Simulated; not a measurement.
# C10H8: relaxing the atoms, batch in weak fields and harmonic vibrations

The task, for C10H8: 4 runs in a chain (relaxing the atoms, batch in weak fields and harmonic vibrations).

Computed with an electronic-structure code (DFT B3LYP+D3(BJ), Gaussian basis def2-SVP, and further levels as typed in the inputs, unless a step's input says otherwise).

## 1. Starting point

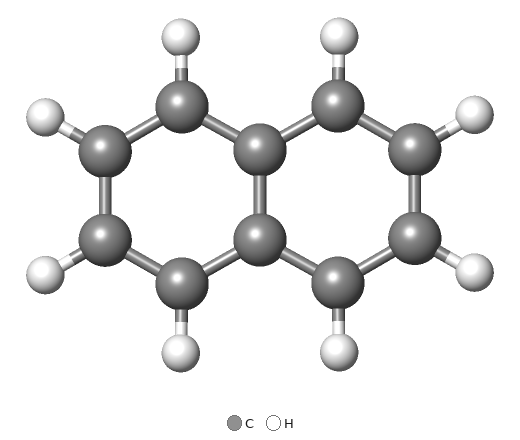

Start, viewed face on; carbon grey, hydrogen white.

Structure file:

```xyz
18

C     2.2779    1.1037   -0.0459
C     2.5175   -0.2644    0.0430
C     1.4466   -1.1588    0.0882
C     0.1217   -0.6950    0.0451
C    -0.9670   -1.5812    0.0897
C    -2.2779   -1.1037    0.0459
C    -2.5175    0.2644   -0.0430
C    -1.4466    1.1588   -0.0883
C    -0.1217    0.6950   -0.0452
C     0.9670    1.5812   -0.0897
H     3.1108    1.8010   -0.0812
H     3.5377   -0.6373    0.0772
H     1.6537   -2.2242    0.1577
H    -0.7998   -2.6536    0.1592
H    -3.1108   -1.8010    0.0812
H    -3.5377    0.6373   -0.0772
H    -1.6537    2.2242   -0.1577
H     0.7998    2.6536   -0.1592
```

## 2. Relaxing the atoms: C10H8

Input file input.yaml:

```yaml
relax:
  f_tol: 0.002
  max_steps: 200
crystal:
  periodic: [false, false, false]
  atoms:
    - { symbol: C, position_ang: [2.27793, 1.10373, -0.04589] }
    - { symbol: C, position_ang: [2.51745, -0.26443, 0.04298] }
    - { symbol: C, position_ang: [1.44663, -1.15876, 0.08825] }
    - { symbol: C, position_ang: [0.12168, -0.69505, 0.04514] }
    - { symbol: C, position_ang: [-0.96697, -1.5812, 0.08972] }
    - { symbol: C, position_ang: [-2.27793, -1.10373, 0.04588] }
    - { symbol: C, position_ang: [-2.51745, 0.26443, -0.04298] }
    - { symbol: C, position_ang: [-1.44663, 1.15876, -0.08826] }
    - { symbol: C, position_ang: [-0.12168, 0.69505, -0.04516] }
    - { symbol: C, position_ang: [0.96697, 1.5812, -0.08972] }
    - { symbol: H, position_ang: [3.11083, 1.80098, -0.08119] }
    - { symbol: H, position_ang: [3.53768, -0.63735, 0.07718] }
    - { symbol: H, position_ang: [1.65368, -2.22418, 0.1577] }
    - { symbol: H, position_ang: [-0.79976, -2.65359, 0.15919] }
    - { symbol: H, position_ang: [-3.11083, -1.80098, 0.08119] }
    - { symbol: H, position_ang: [-3.53769, 0.63734, -0.07717] }
    - { symbol: H, position_ang: [-1.65367, 2.22418, -0.15768] }
    - { symbol: H, position_ang: [0.79977, 2.65359, -0.15916] }
basis:
  gaussian: { orbitals: def2-SVP }
hamiltonian:
  xc: { name: B3LYP }
  dispersion: d3bj
```

On the command line:

```
$ dft run input.yaml --threads 2 --pin off --max-ram 8192MiB --backend cpu --events-out ev --progress --plain --runs-dir out
```

The program printed (excerpt; [...] marks lines left out):

```text
[...]
Functional definition: B3LYP
[...]
2123 factors; integrals over basis functions are off by at most 3.9e-4 eV
[...]
mean field -10493.13198014 eV, -385.6154877700 hartree, gradient 3.0e-5 eV, S^2 0.000000; 0 other end points of the search recorded, 0 dependent functions left out
[...]
reference -10493.13224922 eV, -385.6154976582 hartree; 34, 34 occupied and 146, 146 virtual orbitals, 2123 factors
relax step   1: F+E_penalty+E_count = -10494.12746389 eV  Δ(F+E_penalty+E_count) = +0.000e0 eV  max|allowed force component| = 1.380e0 eV/Å  Δτ_max = 0.0000 Å  (27 SCF iters, accepted)
[...]
relax step   5: F+E_penalty+E_count = -10494.22560493 eV  Δ(F+E_penalty+E_count) = -2.342e-5 eV  max|allowed force component| = 1.258e-2 eV/Å  Δτ_max = 0.0021 Å  (22 SCF iters, accepted)
[...]
relax step   6: F+E_penalty+E_count = -10494.22563332 eV  Δ(F+E_penalty+E_count) = -2.838e-5 eV  max|allowed force component| = 3.680e-4 eV/Å  Δτ_max = 0.0008 Å  (21 SCF iters, accepted)
2123 factors; integrals over basis functions are off by at most 4.0e-4 eV
mean field -10493.23443164 eV, -385.6192527931 hartree, gradient 4.3e-5 eV, S^2 0.000000; 1 other end points of the search recorded, 0 dependent functions left out
[...]
reference -10493.23470216 eV, -385.6192627344 hartree; 34, 34 occupied and 146, 146 virtual orbitals, 2123 factors
Total energy: -10494.22590383 eV, -385.6556887240 hartree
[...]
Atom 2 at     1.468694    -1.165392     0.088892 Å, force     0.000202     0.000311     0.000191 eV/Å
Atom 3 at     0.123494    -0.705427     0.045803 Å, force    -0.000021     0.000106    -0.000210 eV/Å
Atom 4 at    -0.985468    -1.594925     0.090380 Å, force    -0.000289     0.000205    -0.000104 eV/Å
Atom 5 at    -2.277697    -1.116995     0.046707 Å, force    -0.000230     0.000200    -0.000094 eV/Å
Atom 6 at    -2.521730     0.276987    -0.043795 Å, force    -0.000147    -0.000254     0.000218 eV/Å
Atom 7 at    -1.468693     1.165390    -0.088895 Å, force    -0.000203    -0.000302    -0.000012 eV/Å
Atom 8 at    -0.123492     0.705421    -0.045873 Å, force     0.000018    -0.000111     0.000115 eV/Å
Atom 9 at     0.985470     1.594918    -0.090476 Å, force     0.000292    -0.000204     0.000110 eV/Å
Atom 10 at     3.120354     1.811653    -0.081724 Å, force    -0.000178    -0.000157    -0.000074 eV/Å
Atom 11 at     3.550268    -0.644134     0.077864 Å, force    -0.000214     0.000076    -0.000091 eV/Å
Atom 12 at     1.653808    -2.240544     0.158696 Å, force     0.000006    -0.000368     0.000045 eV/Å
Atom 13 at    -0.794330    -2.669023     0.160187 Å, force     0.000120    -0.000356    -0.000017 eV/Å
Atom 14 at    -3.120353    -1.811655     0.081702 Å, force     0.000178     0.000162     0.000150 eV/Å
Atom 15 at    -3.550270     0.644149    -0.077600 Å, force     0.000217    -0.000093    -0.000177 eV/Å
Atom 16 at    -1.653808     2.240548    -0.158626 Å, force    -0.000005     0.000363    -0.000117 eV/Å
Atom 17 at     0.794333     2.669010    -0.160369 Å, force    -0.000121     0.000363     0.000114 eV/Å
Dipole moment:    -0.000000     0.000001     0.000019 e Å
```

It took 3.7 min on 2 threads of Intel Xeon at 2.30GHz, shared host; peak memory 0.71 GiB.

The steps of the relaxation:

| step | energy from step 1 (eV) | largest force component (eV/Å) |
| --- | --- | --- |
| 1 | 0.0000 | 1.3797 |
| 2 | -0.0822 | 0.5936 |
| 3 | -0.0961 | 0.0997 |
| 4 | -0.0981 | 0.0203 |
| 5 | -0.0981 | 0.0126 |
| 6 | -0.0982 | 0.0004 |

Step 1 is the start.

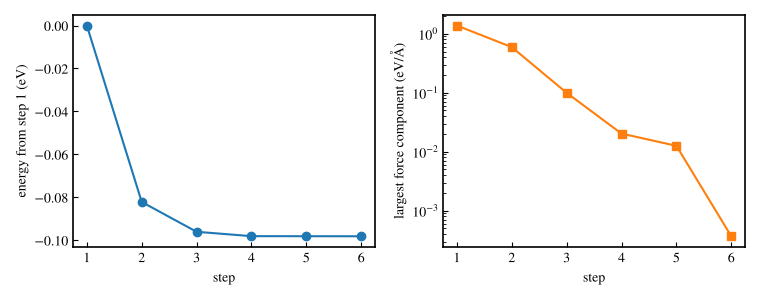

Energy and largest force along the relaxation.

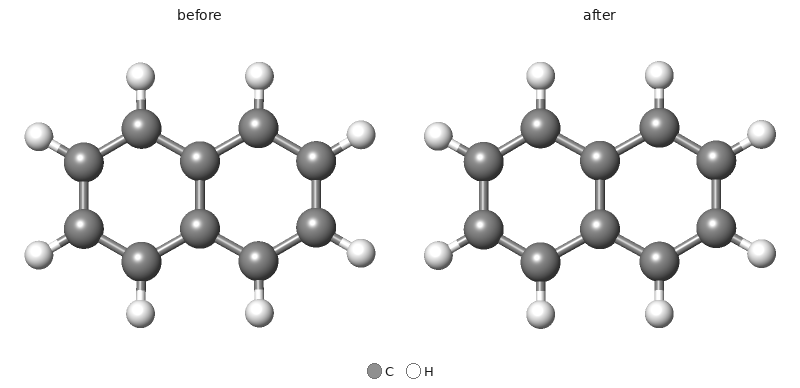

The structure before (left) and after (right) the relaxation, drawn at the same scale. The change is too small to see at this scale.

Before: Bond lengths (14 of 19 bonds, heavy atoms first): C1–C2 1.392 Å, C2–C3 1.396 Å, C3–C4 1.404 Å, C4–C5 1.404 Å, C5–C6 1.396 Å, C6–C7 1.392 Å, C7–C8 1.396 Å, C4–C9 1.414 Å, C8–C9 1.404 Å, C1–C10 1.396 Å, C9–C10 1.404 Å, C1–H11 1.087 Å, C2–H12 1.087 Å, C3–H13 1.088 Å. Angles (14 of 30 angles, heavy atoms first): C1–C2–C3 120.0°, C2–C1–C10 120.0°, C2–C3–C4 120.7°, C3–C4–C5 121.5°, C3–C4–C9 119.3°, C5–C4–C9 119.3°, C4–C5–C6 120.7°, C5–C6–C7 120.0°, C6–C7–C8 120.0°, C7–C8–C9 120.7°, C4–C9–C8 119.3°, C4–C9–C10 119.3°, C8–C9–C10 121.5°, C1–C10–C9 120.7°.

After: Bond lengths (14 of 19 bonds, heavy atoms first): C1–C2 1.418 Å, C2–C3 1.378 Å, C3–C4 1.422 Å, C4–C5 1.422 Å, C5–C6 1.378 Å, C6–C7 1.418 Å, C7–C8 1.378 Å, C4–C9 1.435 Å, C8–C9 1.422 Å, C1–C10 1.378 Å, C9–C10 1.422 Å, C1–H11 1.093 Å, C2–H12 1.093 Å, C3–H13 1.093 Å. Angles (14 of 30 angles, heavy atoms first): C1–C2–C3 120.3°, C2–C1–C10 120.3°, C2–C3–C4 120.9°, C3–C4–C5 122.3°, C3–C4–C9 118.9°, C5–C4–C9 118.9°, C4–C5–C6 120.9°, C5–C6–C7 120.3°, C6–C7–C8 120.3°, C7–C8–C9 120.9°, C4–C9–C8 118.9°, C4–C9–C10 118.9°, C8–C9–C10 122.3°, C1–C10–C9 120.9°.

## 3. Relaxing the atoms: PBE0+D3(BJ), Gaussian basis def2-TZVP

It takes the final geometry of step 2.

Input file input.yaml:

```yaml
relax:
  f_tol: 0.001
  max_steps: 200
crystal:
  periodic: [false, false, false]
  atoms:
    - { symbol: C, position_ang: [2.27769845, 1.11699332, -0.04671709] }
    - { symbol: C, position_ang: [2.52173033, -0.27698378, 0.04386377] }
    - { symbol: C, position_ang: [1.46869416, -1.16539187, 0.088892] }
    - { symbol: C, position_ang: [0.1234937, -0.70542697, 0.04580309] }
    - { symbol: C, position_ang: [-0.98546758, -1.59492491, 0.09037968] }
    - { symbol: C, position_ang: [-2.27769717, -1.11699514, 0.04670739] }
    - { symbol: C, position_ang: [-2.52172988, 0.27698683, -0.04379548] }
    - { symbol: C, position_ang: [-1.46869297, 1.16539045, -0.0888954] }
    - { symbol: C, position_ang: [-0.12349177, 0.70542126, -0.04587308] }
    - { symbol: C, position_ang: [0.98546971, 1.59491753, -0.0904764] }
    - { symbol: H, position_ang: [3.12035446, 1.81165258, -0.08172366] }
    - { symbol: H, position_ang: [3.55026833, -0.64413416, 0.07786414] }
    - { symbol: H, position_ang: [1.65380819, -2.24054428, 0.15869637] }
    - { symbol: H, position_ang: [-0.79433011, -2.66902254, 0.16018727] }
    - { symbol: H, position_ang: [-3.12035314, -1.81165508, 0.08170212] }
    - { symbol: H, position_ang: [-3.55026996, 0.64414947, -0.07759978] }
    - { symbol: H, position_ang: [-1.65380783, 2.24054755, -0.15862554] }
    - { symbol: H, position_ang: [0.79433308, 2.66900973, -0.16036936] }
basis:
  gaussian: { orbitals: def2-TZVP }
hamiltonian:
  xc: pbe0
  dispersion: d3bj
```

On the command line:

```
$ dft run input.yaml --threads 2 --pin off --max-ram 8192MiB --backend cpu --events-out ev --progress --plain --runs-dir out
```

The program printed (excerpt; [...] marks lines left out):

```text
[...]
Functional definition: PBE0
[...]
2152 factors; their error is unknown
[...]
mean field -10491.58339248 eV, -385.5585782230 hartree, gradient 2.0e-5 eV, S^2 0.000000; 0 other end points of the search recorded, 0 dependent functions left out
[...]
reference -10491.58343008 eV, -385.5585796049 hartree; 34, 34 occupied and 324, 324 virtual orbitals, 2152 factors
relax step   1: F+E_penalty+E_count = -10492.08583212 eV  Δ(F+E_penalty+E_count) = +0.000e0 eV  max|allowed force component| = 2.943e-1 eV/Å  Δτ_max = 0.0000 Å  (31 SCF iters, accepted)
[...]
relax step   4: F+E_penalty+E_count = -10492.12782772 eV  Δ(F+E_penalty+E_count) = -1.988e-6 eV  max|allowed force component| = 2.567e-3 eV/Å  Δτ_max = 0.0001 Å  (33 SCF iters, accepted)
[...]
Atom 8 at    -0.122358     0.698945    -0.045394 Å, force     0.000012    -0.000071    -0.000058 eV/Å
Atom 9 at     0.977919     1.583129    -0.089726 Å, force    -0.000171     0.000106     0.000037 eV/Å
Atom 10 at     3.095600     1.798136    -0.081166 Å, force     0.000085    -0.000115    -0.000002 eV/Å
Atom 11 at     3.522396    -0.639839     0.077174 Å, force     0.000041     0.000136    -0.000008 eV/Å
Atom 12 at     1.640712    -2.224025     0.157525 Å, force    -0.000024     0.000033    -0.000007 eV/Å
Atom 13 at    -0.787625    -2.649037     0.159002 Å, force     0.000011     0.000041     0.000021 eV/Å
Atom 14 at    -3.095599    -1.798135     0.081197 Å, force    -0.000085     0.000114    -0.000008 eV/Å
Atom 15 at    -3.522395     0.639837    -0.077187 Å, force    -0.000041    -0.000137     0.000001 eV/Å
Atom 16 at    -1.640711     2.224022    -0.157543 Å, force     0.000024    -0.000034    -0.000003 eV/Å
Atom 17 at     0.787626     2.649035    -0.159017 Å, force    -0.000012    -0.000037     0.000038 eV/Å
Dipole moment:     0.000000    -0.000000    -0.000004 e Å
```

Wall time 7.7 min (2 threads of Intel Xeon at 2.30GHz, shared host); peak memory 1.8 GiB.

Relaxation path:

```csv
step,E - E(step 1) (eV),largest force component (eV/Å)
1,0.0000,0.2943
2,-0.0393,0.0750
3,-0.0420,0.0065
4,-0.0420,0.0026
5,-0.0420,0.0002
```

Step 1 is the start.

Before: Bond lengths (14 of 19 bonds, heavy atoms first): C1–C2 1.418 Å, C2–C3 1.378 Å, C3–C4 1.422 Å, C4–C5 1.422 Å, C5–C6 1.378 Å, C6–C7 1.418 Å, C7–C8 1.378 Å, C4–C9 1.435 Å, C8–C9 1.422 Å, C1–C10 1.378 Å, C9–C10 1.422 Å, C1–H11 1.093 Å, C2–H12 1.093 Å, C3–H13 1.093 Å. Angles (14 of 30 angles, heavy atoms first): C1–C2–C3 120.3°, C2–C1–C10 120.3°, C2–C3–C4 120.9°, C3–C4–C5 122.3°, C3–C4–C9 118.9°, C5–C4–C9 118.9°, C4–C5–C6 120.9°, C5–C6–C7 120.3°, C6–C7–C8 120.3°, C7–C8–C9 120.9°, C4–C9–C8 118.9°, C4–C9–C10 118.9°, C8–C9–C10 122.3°, C1–C10–C9 120.9°.

After: Bond lengths (14 of 19 bonds, heavy atoms first): C1–C2 1.408 Å, C2–C3 1.367 Å, C3–C4 1.412 Å, C4–C5 1.412 Å, C5–C6 1.367 Å, C6–C7 1.408 Å, C7–C8 1.367 Å, C4–C9 1.422 Å, C8–C9 1.412 Å, C1–C10 1.367 Å, C9–C10 1.412 Å, C1–H11 1.084 Å, C2–H12 1.084 Å, C3–H13 1.085 Å. Angles (14 of 30 angles, heavy atoms first): C1–C2–C3 120.3°, C2–C1–C10 120.3°, C2–C3–C4 120.8°, C3–C4–C5 122.2°, C3–C4–C9 118.9°, C5–C4–C9 118.9°, C4–C5–C6 120.8°, C5–C6–C7 120.3°, C6–C7–C8 120.3°, C7–C8–C9 120.8°, C4–C9–C8 118.9°, C4–C9–C10 118.9°, C8–C9–C10 122.2°, C1–C10–C9 120.8°.

(Part 1 of 2 ends here.)
